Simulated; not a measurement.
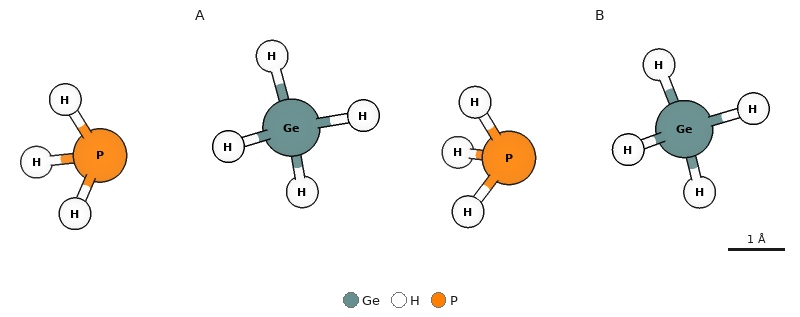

Two geometries of GePH7 (coarse preliminary run), drawn at one scale. One is the start of a relaxation, the other its converged end. Style: ball-and-stick. Shown at a tilt.

Level of theory: RKS PBE-D4/def2-SVP. (force threshold 0.03 eV/Å; at most 250 steps)

Q: Which geometry has the lower energy?

A: Structure A is the relaxed one. The atom that moves furthest after the best rigid fit is an H atom (0.43 Å). By element the largest moves are H 0.43 Å, P 0.25 Å, Ge 0.14 Å. Among the contacts that change: Ge–P 3.424 → 3.772 Å, Ge–H 1.482 → 1.547 Å, H–P 1.385 → 1.442 Å. After 10 geometry steps the energy has fallen by 27.2 kJ/mol. Largest force component: 1.5 eV/Å at the start, 0.012 eV/Å at the end. The forces were under the threshold at step 4, but the run went on from there.

Limits of the set-up: the start holds two separate molecules, 3.1 Å apart at their closest, whose relative position is a soft coordinate.

The run behind this (9 atoms in its input) needed 6.5 s (wall time) on 4 threads of Arm Neoverse V1. Launch command: `dft run in.yaml --threads 4 --pin off --events-out ev --progress --plain --max-ram 9574MiB`. The host was shared, so the time is rough. The program was a development build.
